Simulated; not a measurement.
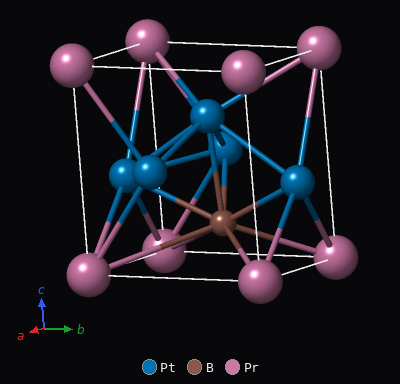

An orthographic ball-and-stick view of the structure, slightly off an axis. Atoms at the boundary of the simulation cell (the box) are drawn once for each face, edge or corner they touch.

- The solid is PrBPt3.
- Apart from translations it has no symmetry (space group P1).
- The atoms show no order inside the cell.
- With Z = 1, the cell contains 1 Pr, 1 B, 3 Pt.

The structure is a made-up disordered cell; no relaxation was done. The program was used for an electronic-structure calculation on it.

At this level of theory the cell isn't at rest (force components up to 6.1 eV/Å), so its distances can differ from those at equilibrium, the more so the softer the solid.

The run behind this (5 atoms in its input) took 78 s on one thread (processor not recorded). The program was a development build.
